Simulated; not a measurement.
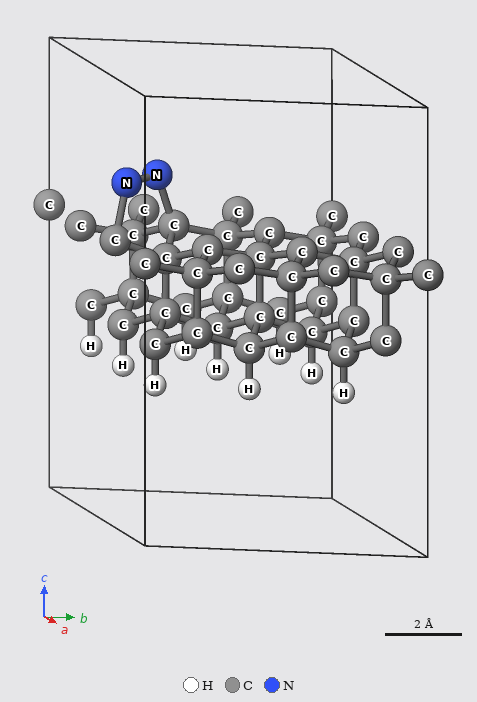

*The structure as given in the input (ball-and-stick view of the cell of the calculation, with the vacuum cut short, seen slightly off an axis).*

## Nudged elastic band, with input and output: C36H9N2 (part 1 of 4)

The run: nudged elastic band of C36H9N2 (slab, 47 atoms in the cell). Method and program: DFT PBEsol, scalar-relativistic, plane waves, PAW, PAW set soft_1, spin-polarised.

The run did not end well. The input holds or restrains some coordinates. It belongs to a series of runs on one base structure; here: band between the two ends.

### Input
```yaml
crystal:
  lattice:
    - [7.573114, 0.0, 0.0]
    - [3.786557, 6.558509, 0.0]
    - [0.0, 0.0, 16.676426]
  atoms:
    - { symbol: H, position: [0.1111111, 0.1111111, 0.0599649] }
    - { symbol: H, position: [0.4444444, 0.1111111, 0.0599649] }
    - { symbol: H, position: [0.7777778, 0.1111111, 0.0599649] }
    - { symbol: H, position: [0.1111111, 0.4444444, 0.0599649] }
    - { symbol: H, position: [0.4444444, 0.4444444, 0.0599649] }
    - { symbol: H, position: [0.7777778, 0.4444444, 0.0599649] }
    - { symbol: H, position: [0.1111111, 0.7777778, 0.0599649] }
    - { symbol: H, position: [0.4444444, 0.7777778, 0.0599649] }
    - { symbol: H, position: [0.7777778, 0.7777778, 0.0599649] }
    - { symbol: C, position: [0.1111111, 0.1111111, 0.1259263] }
    - { symbol: C, position: [0.4444444, 0.1111111, 0.1259263] }
    - { symbol: C, position: [0.7777778, 0.1111111, 0.1259263] }
    - { symbol: C, position: [0.1111111, 0.4444444, 0.1259263] }
    - { symbol: C, position: [0.4444444, 0.4444444, 0.1259263] }
    - { symbol: C, position: [0.7777778, 0.4444444, 0.1259263] }
    - { symbol: C, position: [0.1111111, 0.7777778, 0.1259263] }
    - { symbol: C, position: [0.4444444, 0.7777778, 0.1259263] }
    - { symbol: C, position: [0.7777778, 0.7777778, 0.1259263] }
    - { symbol: C, position: [-0.1111111, 0.2222222, 0.1568253] }
    - { symbol: C, position: [0.2222222, 0.2222222, 0.1568253] }
    - { symbol: C, position: [0.5555556, 0.2222222, 0.1568253] }
    - { symbol: C, position: [-0.1111111, 0.5555556, 0.1568253] }
    - { symbol: C, position: [0.2222222, 0.5555556, 0.1568253] }
    - { symbol: C, position: [0.5555556, 0.5555556, 0.1568253] }
    - { symbol: C, position: [-0.1111111, 0.8888889, 0.1568253], spin: 0.07 }
    - { symbol: C, position: [0.2222222, 0.8888889, 0.1568253] }
    - { symbol: C, position: [0.5555556, 0.8888889, 0.1568253], spin: 0.05 }
    - { symbol: C, position: [-0.10974013, 0.2225011, 0.25386109] }
    - { symbol: C, position: [0.22289859, 0.21997259, 0.25170371] }
    - { symbol: C, position: [0.55761649, 0.22421732, 0.24575525] }
    - { symbol: C, position: [-0.11058637, 0.55591502, 0.25431264] }
    - { symbol: C, position: [0.22337932, 0.5540969, 0.25658419] }
    - { symbol: C, position: [0.55600514, 0.55629295, 0.25399245] }
    - { symbol: C, position: [-0.11288699, 0.89037508, 0.25615585] }
    - { symbol: C, position: [0.22127617, 0.88747719, 0.25375817] }
    - { symbol: C, position: [0.55332664, 0.88954276, 0.25168346] }
    - { symbol: C, position: [-0.00065883, 0.00027769, 0.27536499], spin: 0.31 }
    - { symbol: C, position: [0.33165469, -0.00164107, 0.27297971], spin: 0.32 }
    - { symbol: C, position: [0.65656577, 0.01143359, 0.28053717] }
    - { symbol: C, position: [0.00173194, 0.33331095, 0.2737788], spin: -0.28 }
    - { symbol: C, position: [0.3446225, 0.32344978, 0.28073836] }
    - { symbol: C, position: [0.66805882, 0.33346862, 0.27240705], spin: 0.31 }
    - { symbol: C, position: [-0.00036539, 0.667082, 0.27607961], spin: 0.31 }
    - { symbol: C, position: [0.33394246, 0.66564005, 0.27448591], spin: -0.28 }
    - { symbol: C, position: [0.66681374, 0.66816809, 0.27471719], spin: 0.32 }
    - { symbol: "N", position: [0.57605508, 0.0788476, 0.36753761] }
    - { symbol: "N", position: [0.41175005, 0.24297261, 0.36748857] }
magnetization:
  spin_polarized: true
basis:
  ecutwfc: 420.0
kpoints:
  mp_grid: { grid: [2, 2, 1] }
hamiltonian:
  xc: pbesol
  pseudopotentials: { kind: paw, paw: { folder: soft_1 } }
scf:
  occupations: { method: fermi_dirac, width: 0.05 }
  lower_state_search: "off"
neb:
  images: 5
  f_tol: 0.05
  initial_path: idpp
  max_iterations: 20
  optimiser: lbfgs
  spring: 2.0
  constraints:
    - { sites: [0, 1, 2, 3, 4, 5, 6, 7, 8, 9, 10, 11, 12, 13, 14, 15, 16, 17, 18, 19, 20, 21, 22, 23, 24, 25, 26] }
  final_atoms:
    - { symbol: H, position: [0.1111111, 0.11111111, 0.05996489] }
    - { symbol: H, position: [0.44444442, 0.11111111, 0.05996489] }
    - { symbol: H, position: [0.77777774, 0.11111111, 0.05996489] }
    - { symbol: H, position: [0.1111111, 0.44444443, 0.05996489] }
    - { symbol: H, position: [0.44444442, 0.44444443, 0.05996489] }
    - { symbol: H, position: [0.77777774, 0.44444443, 0.05996489] }
    - { symbol: H, position: [0.1111111, 0.77777775, 0.05996489] }
    - { symbol: H, position: [0.44444442, 0.77777775, 0.05996489] }
    - { symbol: H, position: [0.77777773, 0.77777775, 0.05996489] }
    - { symbol: C, position: [0.1111111, 0.11111111, 0.12592626] }
    - { symbol: C, position: [0.44444442, 0.11111111, 0.12592626] }
    - { symbol: C, position: [0.77777774, 0.11111111, 0.12592626] }
    - { symbol: C, position: [0.1111111, 0.44444443, 0.12592626] }
    - { symbol: C, position: [0.44444442, 0.44444443, 0.12592626] }
    - { symbol: C, position: [0.77777774, 0.44444443, 0.12592626] }
    - { symbol: C, position: [0.1111111, 0.77777775, 0.12592626] }
    - { symbol: C, position: [0.44444442, 0.77777775, 0.12592626] }
    - { symbol: C, position: [0.77777773, 0.77777775, 0.12592626] }
    - { symbol: C, position: [-0.11111111, 0.22222221, 0.15682528] }
    - { symbol: C, position: [0.22222221, 0.22222221, 0.15682528] }
    - { symbol: C, position: [0.55555553, 0.22222221, 0.15682528] }
    - { symbol: C, position: [-0.11111111, 0.55555554, 0.15682528] }
    - { symbol: C, position: [0.22222221, 0.55555554, 0.15682528] }
    - { symbol: C, position: [0.55555552, 0.55555554, 0.15682528] }
    - { symbol: C, position: [-0.11111111, 0.88888886, 0.15682528] }
    - { symbol: C, position: [0.2222222, 0.88888886, 0.15682528] }
    - { symbol: C, position: [0.55555552, 0.88888886, 0.15682528] }
    - { symbol: C, position: [-0.11375905, 0.22392592, 0.26113149] }
    - { symbol: C, position: [0.22315733, 0.22392684, 0.26115146] }
    - { symbol: C, position: [0.55476539, 0.22379954, 0.24602042] }
    - { symbol: C, position: [-0.11112638, 0.55556594, 0.254846] }
    - { symbol: C, position: [0.22036979, 0.55687344, 0.24684422] }
    - { symbol: C, position: [0.55607103, 0.55689423, 0.24684137] }
    - { symbol: C, position: [-0.10899148, 0.88831755, 0.25133494] }
    - { symbol: C, position: [0.22301712, 0.88732349, 0.26147176] }
    - { symbol: C, position: [0.55398976, 0.88833987, 0.25136454] }
    - { symbol: C, position: [-0.00133141, -7.259e-05, 0.27780187] }
    - { symbol: C, position: [0.33473687, -6.719e-05, 0.27780641] }
    - { symbol: C, position: [0.66701556, -0.00063251, 0.28153866] }
    - { symbol: C, position: [-0.00061666, 0.33453663, 0.27770386] }
    - { symbol: C, position: [0.34392569, 0.34474081, 0.27976196] }
    - { symbol: C, position: [0.64467103, 0.34475557, 0.27975099] }
    - { symbol: C, position: [0.00080321, 0.66714908, 0.2731934] }
    - { symbol: C, position: [0.34357769, 0.64616334, 0.27992112] }
    - { symbol: C, position: [0.66536054, 0.66713588, 0.27320087] }
    - { symbol: "N", position: [0.67160159, -0.00913766, 0.36518908] }
    - { symbol: "N", position: [0.4444139, 0.44456806, 0.34746344] }
  order_check: false
```

Machine: 4 threads of Arm Neoverse V2, 24 GiB of memory available, shared host.

Run as:
```bash
dft run input.yaml --threads 4 --pin off --max-ram 10240MiB --backend cpu --events-out ev --progress --plain --runs-dir out
```

### Output
```
Warning: neb: disabling space-group detection — the band's intermediate images generally break the endpoint symmetry, so no spatial operation reduces the k-mesh or symmetrises the density, except that a semilocal band can use its path's symmetry ahead of convergence; time reversal is kept, so that k and −k are solved as one point where they differ and the mesh holds both, and exact exchange and, on two spinor components, a DFT+U term hold to it where the run has them: on two components no moment then forms, and a state that bears one, which a typed moment (crystal.atoms[].spin; refused beside efield: under a hybrid functional) reaches, can lie lower, under hf by electronvolts; crystal.symmetry.detect: false (a key that needs symmetry detection or time reversal refuses this as the deck is read) with time_reversal: false beside it drops time reversal too
Warning: [file] the record states the generating functional pbe (its physics header spells it `PBE`), which answers neither for hamiltonian.xc's functional nor for the pbesol family's — results may be inconsistent (PPs are generated against a specific XC)
Warning: [file] the record states the generating functional pbe (its physics header spells it `PBE`), which answers neither for hamiltonian.xc's functional nor for the pbesol family's — results may be inconsistent (PPs are generated against a specific XC)
Warning: [file] the record states the generating functional pbe (its physics header spells it `PBE`), which answers neither for hamiltonian.xc's functional nor for the pbesol family's — results may be inconsistent (PPs are generated against a specific XC)
Engine: dft, aarch64-unknown-linux-gnu
Pseudopotentials: kind: paw
Pseudopotential: H, paw, valence charge 1, recommended cutoff 420 eV (normal), [file]
Pseudopotential: C, paw, valence charge 4, recommended cutoff 420 eV (normal), [file]
Pseudopotential: N, paw, valence charge 5, recommended cutoff 420 eV (normal), [file]
Functional definition: PBEsol
  exchange = pbesol_x
  correlation = pbesol_c
parallel-image band execution: 4 concurrent image workers
NEB image 0
Crystal: 47 atoms, lattice volume = 828.290 Å³
Basis set: ecut = 420 eV, 16243 PW (Γ), exchange–correlation on 108×108×240 points (8 copies of the dense FFT grid, shifted against one another)
Bands: 130, of which v1, the nominal top of the filled ones, is band 82 counted from 1 (81 counted from 0)
Symmetry: 1 space group operations
k-points: 4
Non-local potential: H, projectors of the file, l = 0: 2, l = 1: 1
Non-local potential: C, projectors of the file, l = 0: 2, l = 1: 2, l = 2: 1
Non-local potential: N, projectors of the file, l = 0: 2, l = 1: 2, l = 2: 1
PAW form: soft (Blöchl's): semilocal exchange-correlation on the pseudo side does not see the compensation charge
PAW frozen core: C, regenerated for the run's functional, and the local potential with it (the file was generated under x = pbe(κ = 0.804, μ = 0.2195149727645171), c = pbe(β = 0.06672455060314922))
PAW frozen core: N, regenerated for the run's functional, and the local potential with it (the file was generated under x = pbe(κ = 0.804, μ = 0.2195149727645171), c = pbe(β = 0.06672455060314922))
PAW one-centre angular grid: H, 110 points (default); XC on 64 Gauss nodes
PAW one-centre angular grid: C, 110 points (default); XC on 64 Gauss nodes
PAW one-centre angular grid: N, 110 points (default); XC on 64 Gauss nodes
Initial density: superposition of atomic densities (neutral atoms: chi_scale 0, normalization atom)
Starting moments: Σ|m| = 2.25 μB on 9 of 47 sites
Initial wavefunctions: pseudopotential atomic-orbital guess
Functional: x = pbesol(κ = 0.804, μ = 0.12345679012345678), c = pbesol(β = 0.046)
SCF iter   1: F=—  HF=-9779.059491 eV  |F-HF|=—  |Δ(HF+E_count)|=         —  Δρ=3.89e-2 (↑3.86e-2 ↓3.89e-2)  dr2=4.54e1  dr2_m=1.82e-1  M=1.168 μB ∫|m|=2.365 μB  β_m=0.30  ethr=3.10e-3  ⟨swp⟩=7.4  Hψ=5336  notcnv=0  defer=277
preconditioner: auto → LDOS  [metal: Δε(μ)=0.086 eV  Ē_g=16.395 eV  σ=0.050 eV  W_gap=0.39  n_scr=136 (ndim 8)  ℏωp=16.5 eV  f_vac=0.576  D(μ)=11.64/eV (n_scr^D=50)]
spin=Collinear: LDOS preconditioning applied to the charge; magnetization (m = ρ↑ − ρ↓) channel mixes plain (no charge-response kernel on spin).
SCF iter   2: F=—  HF=-9768.428651 eV  |F-HF|=—  |Δ(HF+E_count)|=    1.06e1  Δρ=2.54e-2 (↑2.54e-2 ↓2.54e-2)  dr2=1.72e1  dr2_m=2.25e-1  M=1.483 μB ∫|m|=3.026 μB  β_m=1.00  ethr=3.10e-3  ⟨swp⟩=3.4  Hψ=1926  notcnv=0  defer=304
SCF iter   3: F=—  HF=-9763.258500 eV  |F-HF|=—  |Δ(HF+E_count)|=    5.17e0  Δρ=1.01e-2 (↑1.01e-2 ↓9.71e-3)  dr2=2.09e0  dr2_m=3.57e-1  M=2.568 μB ∫|m|=5.029 μB  β_m=1.00  ethr=3.10e-3  ⟨swp⟩=6.2  Hψ=2842  notcnv=0  defer=311
SCF iter   4: F=—  HF=-9763.505030 eV  |F-HF|=—  |Δ(HF+E_count)|=   2.47e-1  Δρ=4.57e-3 (↑4.57e-3 ↓4.47e-3)  dr2=6.65e-1  dr2_m=7.42e-2  M=2.994 μB ∫|m|=5.936 μB  β_m=1.00  ethr=1.28e-3  ⟨swp⟩=2.8  Hψ=1244  notcnv=0  defer=311
SCF iter   5: F=—  HF=-9763.571132 eV  |F-HF|=—  |Δ(HF+E_count)|=   6.61e-2  Δρ=1.74e-3 (↑1.68e-3 ↓1.74e-3)  dr2=2.12e-1  dr2_m=3.58e-3  M=2.999 μB ∫|m|=6.130 μB  β_m=0.30  ethr=4.08e-4  ⟨swp⟩=3.4  Hψ=1895  notcnv=0  defer=312
Mixer restart at iter 5: flushing history
spin-set hold released at iteration 5 (site moments contracting): the magnetisation degrees of freedom join the quasi-Newton model from the next iteration; the mixer history was flushed
SCF iter   6: F=—  HF=-9763.580355 eV  |F-HF|=—  |Δ(HF+E_count)|=   9.22e-3  Δρ=1.26e-3 (↑1.26e-3 ↓1.22e-3)  dr2=4.69e-2  dr2_m=1.57e-3  M=3.000 μB ∫|m|=6.091 μB  β_m=0.31  ethr=1.30e-4  ⟨swp⟩=2.9  Hψ=1166  notcnv=0  defer=312
SCF iter   7: F=—  HF=-9763.595203 eV  |F-HF|=—  |Δ(HF+E_count)|=   1.48e-2  Δρ=8.13e-4 (↑8.13e-4 ↓7.72e-4)  dr2=1.39e-2  dr2_m=1.17e-3  M=3.000 μB ∫|m|=6.124 μB  β_m=0.42  ethr=2.88e-5  ⟨swp⟩=2.8  Hψ=1774  notcnv=0  defer=312
SCF iter   8: F=—  HF=-9763.617083 eV  |F-HF|=—  |Δ(HF+E_count)|=   2.19e-2  Δρ=1.96e-4 (↑1.87e-4 ↓1.96e-4)  dr2=5.92e-4  dr2_m=1.45e-4  M=3.000 μB ∫|m|=6.147 μB  β_m=0.43  ethr=8.50e-6  ⟨swp⟩=2.6  Hψ=1502  notcnv=0  defer=312
SCF iter   9: F=—  HF=-9763.617645 eV  |F-HF|=—  |Δ(HF+E_count)|=   5.62e-4  Δρ=1.14e-4 (↑1.14e-4 ↓1.01e-4)  dr2=1.38e-4  dr2_m=5.51e-5  M=3.000 μB ∫|m|=6.154 μB  β_m=0.47  ethr=3.63e-7  ⟨swp⟩=3.0  Hψ=1405  notcnv=0  defer=312
SCF iter  10: F=—  HF=-9763.617702 eV  |F-HF|=—  |Δ(HF+E_count)|=   5.72e-5  Δρ=5.51e-5 (↑5.51e-5 ↓4.88e-5)  dr2=3.19e-5  dr2_m=1.56e-5  M=3.000 μB ∫|m|=6.159 μB  β_m=0.47  ethr=8.48e-8  ⟨swp⟩=2.0  Hψ=1395  notcnv=0  defer=312
SCF iter  11: F=—  HF=-9763.617543 eV  |F-HF|=—  |Δ(HF+E_count)|=   1.59e-4  Δρ=2.69e-5 (↑2.69e-5 ↓2.68e-5)  dr2=5.47e-6  dr2_m=4.38e-6  M=3.000 μB ∫|m|=6.161 μB  β_m=0.51  ethr=1.96e-8  ⟨swp⟩=2.0  Hψ=1452  notcnv=0  defer=312
SCF iter  12: F=—  HF=-9763.617548 eV  |F-HF|=—  |Δ(HF+E_count)|=   4.51e-6  Δρ=1.56e-5 (↑1.56e-5 ↓1.54e-5)  dr2=4.10e-6  dr2_m=1.06e-6  M=3.000 μB ∫|m|=6.163 μB  β_m=0.48  ethr=3.36e-9  ⟨swp⟩=2.9  Hψ=1390  notcnv=0  defer=312
SCF iter  13: F=—  HF=-9763.617548 eV  |F-HF|=—  |Δ(HF+E_count)|=   8.35e-7  Δρ=6.17e-6 (↑6.17e-6 ↓6.08e-6)  dr2=5.18e-7  dr2_m=2.00e-7  M=3.000 μB ∫|m|=6.164 μB  β_m=0.47  ethr=2.51e-9  ⟨swp⟩=2.0  Hψ=1380  notcnv=0  defer=312
iter 14 did not close the SCF: its close was put off for a magnetic moment that had not settled (scf_convergence_deferred on its scf_iter line)
SCF iter  14: F=-9763.617549 eV  HF=-9763.617549 eV  |F-HF|=1.96e-8  |Δ(HF+E_count)|=   2.95e-7  Δρ=2.26e-6 (↑2.26e-6 ↓2.07e-6)  dr2=3.68e-8  dr2_m=2.65e-8  M=3.000 μB ∫|m|=6.164 μB  β_m=0.50  ethr=6.13e-11  ⟨swp⟩=3.0  Hψ=3660  notcnv=0
SCF iter  15: F=-9763.617549 eV  HF=-9763.617549 eV  |F-HF|=2.10e-9  |Δ(HF+E_count)|=   4.01e-8  Δρ=9.17e-7 (↑9.17e-7 ↓8.82e-7)  dr2=1.10e-8  dr2_m=4.02e-9  M=3.000 μB ∫|m|=6.164 μB  ethr=2.26e-11  ⟨swp⟩=2.0  Hψ=3089  notcnv=0
SCF 1 converged in 15 iterations: F = -9763.617549 eV  dr2 = 1.10e-8
  greatest PAW one-centre occupation: 0.827 electrons in one spin orbital (limit 2), on the N atom at site 45 (counted from 0), in its partial waves of l = 0
NSCF: frozen V_eff on 4 k-points
NEB image 6
```

Timing: the PBEsol path search behind this (47 atoms in its input) lasted 39 min of wall time on 4 threads of Arm Neoverse V2. The machine was shared with other jobs. The program was a development build.
